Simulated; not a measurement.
**Run report: LuClF, geometry relaxation (part 1 of 2)**

System: LuClF (slab, 3 atoms in the cell).
Method: DFT PBE+D3(BJ), scalar-relativistic, plane waves, PAW, no spin polarisation.

It belongs to a series of runs on one base structure; here: biaxial strain -0.020, atoms relaxed.

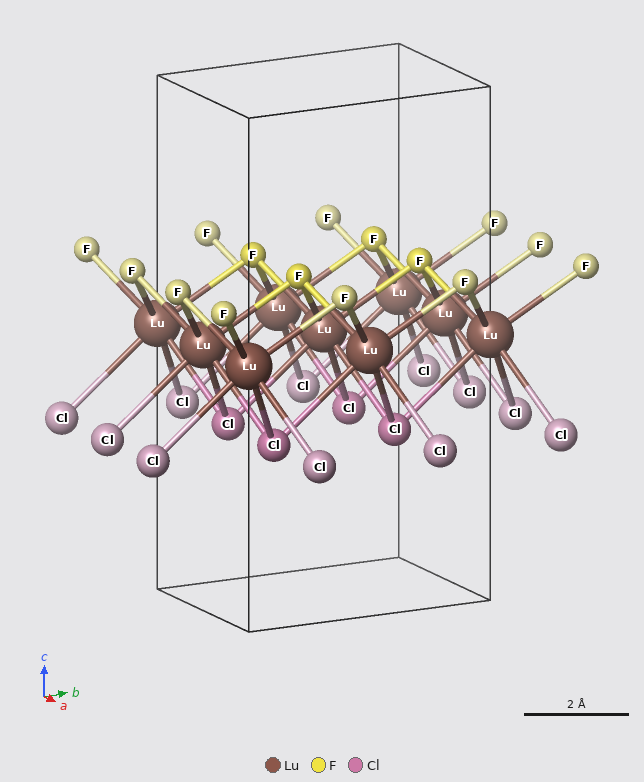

**Figure 1.** The structure as given in the input (ball-and-stick view of the 2 × 2 repeat of the cell, with the vacuum cut short, seen slightly off an axis; neighbours outside the cell are drawn fainter).

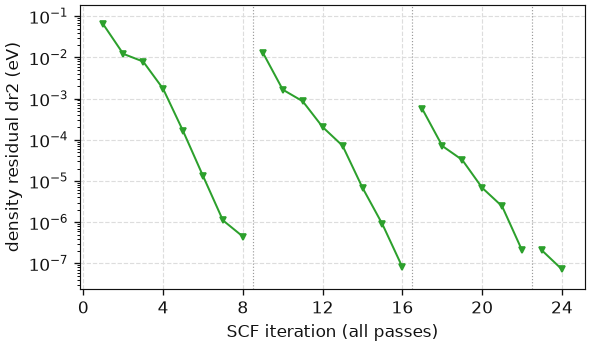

**Figure 2.** Convergence of the self-consistent field: density residual dr2 against the SCF iteration. The dotted lines part the SCF passes of the relaxation: geometry steps, rejected trials and re-solves on a re-selected basis. The passes take 8, 8, 6 and 2 iterations.

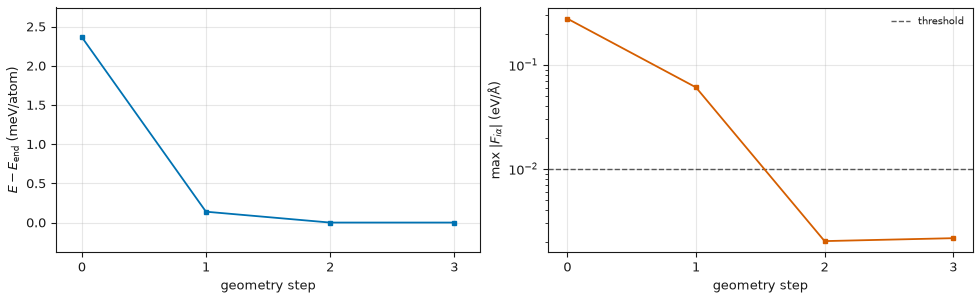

**Figure 3.** Progress of the relaxation, step by step (the first geometry is step 0 here and step 1 in the log).

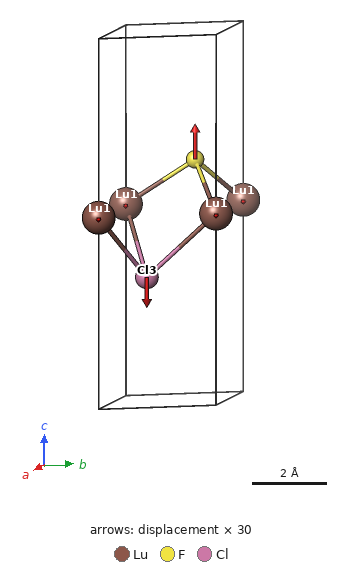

**Figure 4.** The starting structure with the displacements as red arrows, magnified 30 times (ball-and-stick view of the cell of the calculation, with the vacuum cut short, seen slightly off an axis). The largest move is that of F2, 0.033 Å. By element the largest moves are F 0.033 Å, Cl 0.028 Å, Lu 0.005 Å. The cell stays as it was. Among the contacts that change: Lu1–F2 2.309 → 2.330 Å, Lu1–Cl3 2.630 → 2.646 Å. After 3 geometry steps the energy has fallen by 2.4 meV per atom. Largest force component: 0.28 eV/Å at the start, 0.0022 eV/Å at the end. (Atoms are counted from 1 in the order of the input.)

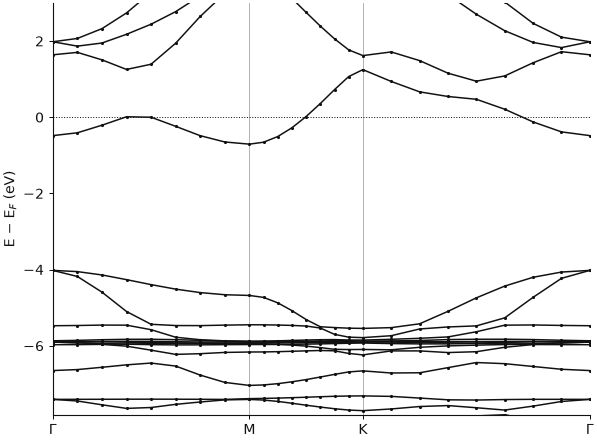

**Figure 5.** Band structure along Γ–M–K–Γ, with energies from the Fermi level. Bands cross the Fermi level: a metal at this level of theory.

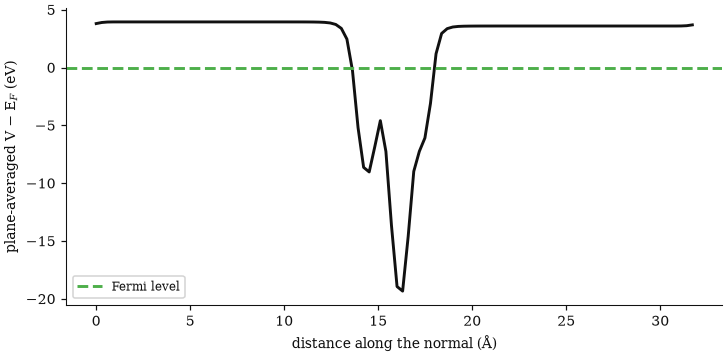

**Figure 6.** Plane average of the electrostatic potential energy of an electron across the cell, from the Fermi level. The vacuum level lies 3.59 eV above the Fermi level on the upper side and 3.95 eV on the lower.

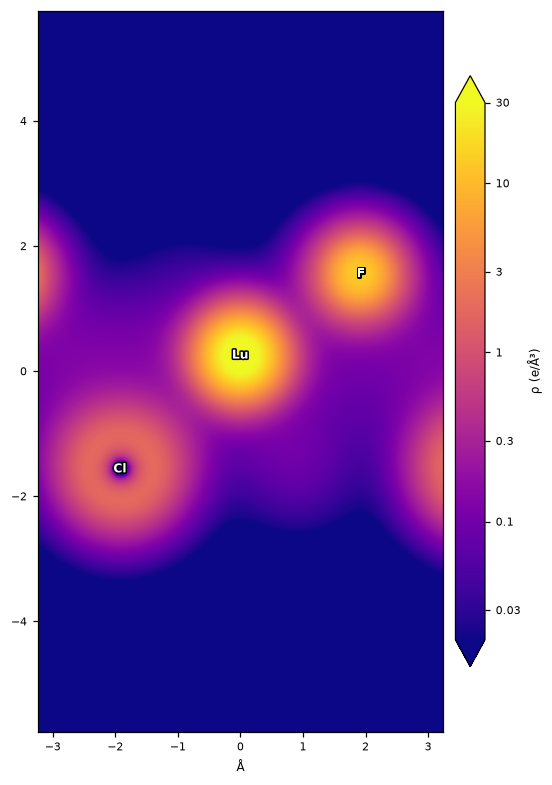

**Figure 7.** Valence pseudo-density on the (110) plane of the calculation cell, a cut from vacuum to vacuum. The plane passes through Lu, F and Cl nuclei. Lu–F (2.33 Å): the density is about 0.33 e/Å³ at the midpoint. Lu–Cl (2.65 Å): the density is about 0.31 e/Å³ at the midpoint. The density dies away to nearly zero in the vacuum. In a PAW calculation such maps are meaningful between the atoms, not at the nuclei.

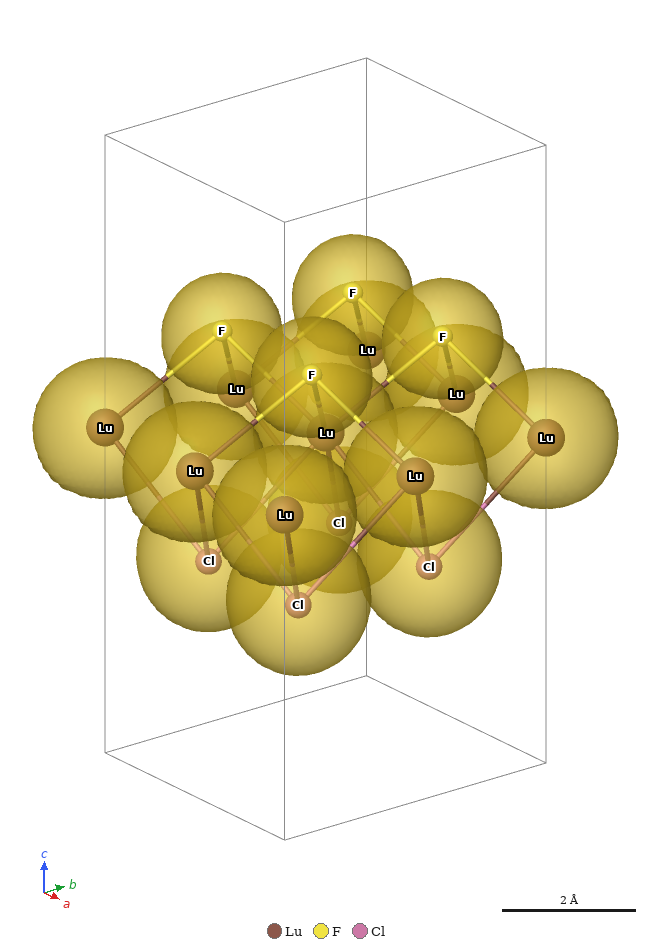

**Figure 8.** Isosurface of the valence charge density (pseudo) at 0.4 e/Å³ (yellow), seen slightly off an axis. Sticks mark near contacts. At this value the density breaks into separate islands; it holds about 85 % of the electrons treated as valence. It is pinched off along the Lu–F (2.33 Å) and Lu–Cl (2.65 Å) contacts. On the grid the lowest density along these lines, outside the cores, is 0.32 e/Å³ (Lu–F, 2.33 Å) and 0.3 e/Å³ (Lu–Cl, 2.65 Å).

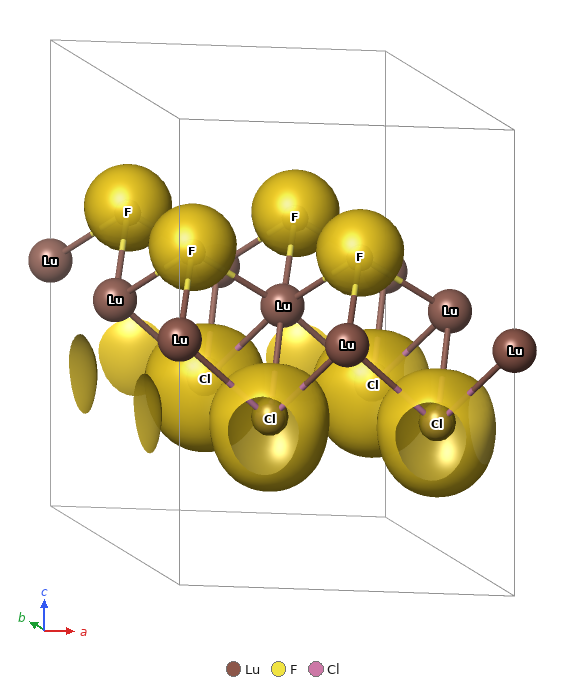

**Figure 9.** Isosurface of the ELF at 0.65 (yellow), seen slightly off an axis. Core shells and regions of very low density are left out. Sticks mark near contacts. Counts are for one cell; the picture repeats the cell along the surface. Along the contacts the grid gives the following. Lu–F (2.33 Å): the ELF is about 0.10 at the midpoint; a polar contact without a shared pair, in a metal. Lu–Cl (2.65 Å): the ELF is about 0.20 at the midpoint; a polar contact without a shared pair, in a metal.

The input that produced these results follows, with the program's output.

## The input
```yaml
crystal:
  lattice:
    - [3.3383805852, 0.0, 0.0]
    - [-1.6691902926, 2.8911223943, 0.0]
    - [0.0, 0.0, 32.0]
  atoms:
    - { symbol: Lu, position: [0.0, 0.0, 0.5054010232] }
    - { symbol: F, position: [0.3333333333, 0.6666666667, 0.5451218297] }
    - { symbol: Cl, position: [0.6666666667, 0.3333333333, 0.4494771471] }
  periodic: [true, true, false]
basis:
  ecutwfc: 420
kpoints:
  mp_grid: { grid: [15, 15, 1] }
  band_path:
    path:
      - [0, 0, 0]
      - [0.5, 0, 0]
      - [0.3333333333333, 0.3333333333333, 0]
      - [0, 0, 0]
    npoints: 8
hamiltonian:
  xc: pbe
  dispersion: d3bj
scf:
  occupations: { method: gaussian, width: 0.1 }
output:
  forces: true
  stress: true
  eigenvalues: true
  write_density: true
  write_potential: true
  elf: true
  volumetric_format: npy
relax:
  adjacent_minimum: "off"
  f_tol: 0.01
  max_steps: 40
```

Run as:
```bash
dft run input.yaml --threads 4 --pin off --max-ram 10240MiB --backend cpu --events-out ev --progress --plain --runs-dir out
```

## What the program printed
```
Warning: output.stress: scf.convergence.dr2_threshold = 1e-7 eV (the SCF's general default) is looser than the 3e-10 eV advised for a printed stress (1e-10 eV for each atom of the cell: 3). What an SCF threshold leaves in a stress goes as its square root, and in the free energy as the threshold itself, and one threshold admits the most on a small cell: of the crystals measured, under no hybrid functional and no lock of the moments, on runs that ended without the residual-converged pass, on stresses that held no estimate of that error, the worst erred by over 100 MPa in a component at 1e-7 eV an atom and by under 5 at 1e-10. Every solve of this run answers to scf.convergence.dr2_threshold, and the tensor of one is reported: a single SCF on the reported geometry and on this run's grids (its basis.xc_grid and basis.ecutrho_ratio typed), with scf.convergence.dr2_threshold at 3e-10 eV or tighter, prints it and tightens no other solve. Else set scf.convergence.dr2_threshold to 3e-10 eV or tighter. The threshold is an SCF's pass mark: one that does not reach it within its budget of iterations ends unconverged, or closes short of it on a stop that the run arms, and scf.convergence.dr2_threshold's page says what that costs each kind of run
Engine: dft, x86_64-unknown-linux-gnu
Pseudopotentials: kind: paw
Pseudopotential: Lu, paw, valence charge 25, recommended cutoff 420 eV (normal), Lu.paw
Pseudopotential: F, paw, valence charge 7, recommended cutoff 420 eV (normal), F.paw
Pseudopotential: Cl, paw, valence charge 7, recommended cutoff 420 eV (normal), Cl.paw
Functional definition: PBE
  parameter kappa = 0.804
  parameter beta = 0.06672455060314922
  exchange = pbe_x(kappa = kappa, mu = beta*pi^2/3)
  correlation = pbe_c(beta = beta)
Crystal: 3 atoms, lattice volume = 308.853 Å³
Basis set: ecut = 420 eV, 6095 PW (Γ), exchange–correlation on 48×48×432 points (8 copies of the dense FFT grid, shifted against one another)
Bands: 24, of which v1, the nominal top of the filled ones, is band 20 counted from 1 (19 counted from 0)
Symmetry: 6 space group operations
Space group: P3m1 (ITA 156), of the structure as read, at distance tolerance 6.8e-5 Å
k-points: 27 of 225 (time reversal used)
Non-local potential: Lu, projectors of the file, l = 0: 3, l = 1: 2, l = 2: 2, l = 3: 3
Non-local potential: F, projectors of the file, l = 0: 2, l = 1: 2, l = 2: 1
Non-local potential: Cl, projectors of the file, l = 0: 2, l = 1: 2, l = 2: 2
PAW form: soft (Blöchl's): semilocal exchange-correlation on the pseudo side does not see the compensation charge
PAW one-centre angular grid: Lu, 590 points (default); XC on 64 Gauss nodes
PAW one-centre angular grid: F, 110 points (default); XC on 64 Gauss nodes
PAW one-centre angular grid: Cl, 110 points (default); XC on 64 Gauss nodes
Initial density: superposition of atomic densities (neutral atoms: chi_scale 0, normalization atom), corrected by the library's trained network
Initial wavefunctions: pseudopotential atomic-orbital guess
Functional: x = pbe(κ = 0.804, μ = 0.2195149727645171), c = pbe(β = 0.06672455060314922)
SCF iter   1: F=—  HF=-16624.903892 eV  |F-HF|=—  |Δ(HF+E_count)|=         —  Δρ=3.19e-3  dr2=6.34e-2  ethr=1.77e-3  ⟨swp⟩=10.2  Hψ=4729  notcnv=0
preconditioner: auto → LDOS  [insulator: Δε(μ)=0.099 eV  Ē_g=14.336 eV  σ=0.100 eV  W_gap=0.51  n_scr=18 (ndim 8)  ℏωp=12.9 eV  f_vac=0.809  D(μ)=1.78/eV (n_scr^D=10)  ε∞_Penn≈1.8  β→1.0]
SCF iter   2: F=—  HF=-16624.892234 eV  |F-HF|=—  |Δ(HF+E_count)|=   1.17e-2  Δρ=2.20e-3  dr2=1.22e-2  ethr=1.63e-4  ⟨swp⟩=3.3  Hψ=1952  notcnv=0  defer=3
SCF iter   3: F=—  HF=-16624.895020 eV  |F-HF|=—  |Δ(HF+E_count)|=   2.79e-3  Δρ=1.82e-3  dr2=7.93e-3  ethr=3.12e-5  ⟨swp⟩=4.4  Hψ=2145  notcnv=0  defer=3
SCF iter   4: F=—  HF=-16624.886891 eV  |F-HF|=—  |Δ(HF+E_count)|=   8.13e-3  Δρ=6.02e-4  dr2=1.73e-3  ethr=2.03e-5  ⟨swp⟩=3.1  Hψ=1592  notcnv=0  defer=3
SCF iter   5: F=—  HF=-16624.886912 eV  |F-HF|=—  |Δ(HF+E_count)|=   2.17e-5  Δρ=1.94e-4  dr2=1.64e-4  ethr=4.44e-6  ⟨swp⟩=3.5  Hψ=1534  notcnv=0  defer=3
SCF iter   6: F=—  HF=-16624.887063 eV  |F-HF|=—  |Δ(HF+E_count)|=   1.51e-4  Δρ=6.59e-5  dr2=1.33e-5  ethr=4.21e-7  ⟨swp⟩=2.6  Hψ=1310  notcnv=0  defer=3
iter 7 did not close the SCF: its close was put off until two iterations running show no level that it waits for move by more than its bar (scf_convergence_deferred on its scf_iter line)
SCF iter   7: F=-16624.887081 eV  HF=-16624.887076 eV  |F-HF|=4.89e-6  |Δ(HF+E_count)|=   1.35e-5  Δρ=2.32e-5  dr2=1.11e-6  ethr=6.41e-9  ⟨swp⟩=27.5  Hψ=10774  notcnv=0
SCF iter   8: F=-16624.887081 eV  HF=-16624.887081 eV  |F-HF|=4.52e-7  |Δ(HF+E_count)|=   4.71e-6  Δρ=1.32e-5  dr2=4.48e-7  ethr=2.84e-9  ⟨swp⟩=16.6  Hψ=8223  notcnv=0
SCF 1 converged in 8 iterations: F = -16624.887081 eV  dr2 = 4.48e-7
  greatest PAW one-centre occupation: 0.998 electrons in one spin orbital (limit 2), on the Lu atom at site 0 (counted from 0), in its partial waves of l = 0
```

The PBE+D3(BJ) relaxation behind this (3 atoms in its input) took 16 s of wall time on 4 threads of Intel Xeon 6975P-C (Granite Rapids), with a peak memory of 0.72 GiB. The host was shared, so the time is rough. The program was a development build.
